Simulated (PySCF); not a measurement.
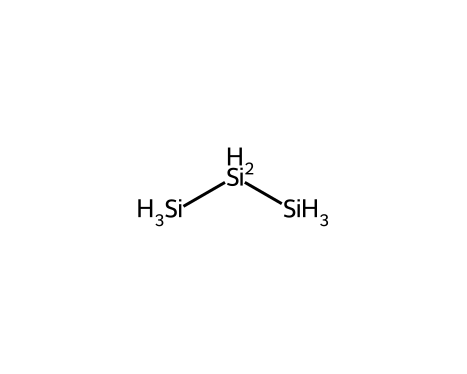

The drawing above gives the connectivity. The computed structure is the end point of a PBE0-D3(BJ)/def2-SVP optimisation. No frequency run is at hand to confirm it as a minimum.

What does the molecule look like in three dimensions?

Formula Si₃H₈. As SMILES it reads `[SiH3][SiH2][SiH3]`. It has no ring. Among its groups: Si–H bond. The point group is C2v. Coordination: 3 Si tetrahedral.

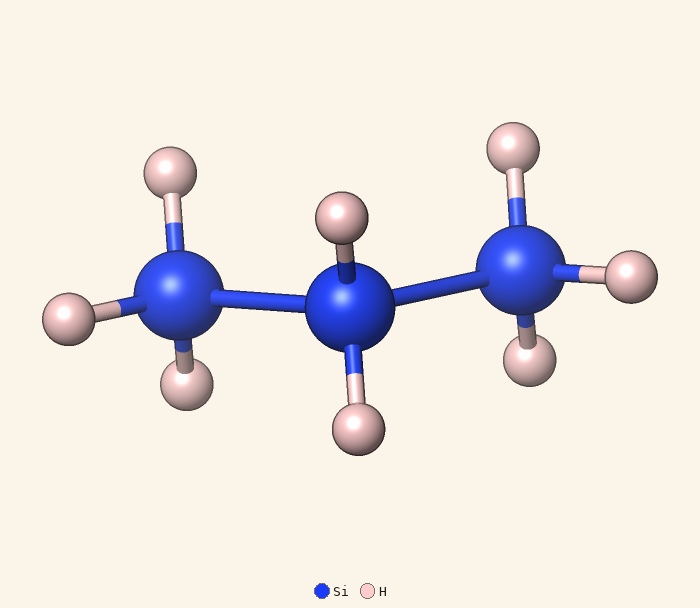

Cost: the PBE0-D3(BJ)/def2-SVP geometry optimisation behind this (11 atoms in its input) needed 13 s of wall time on one thread of Arm Neoverse V1, with a peak memory of 0.39 GiB. The host was shared with other jobs.
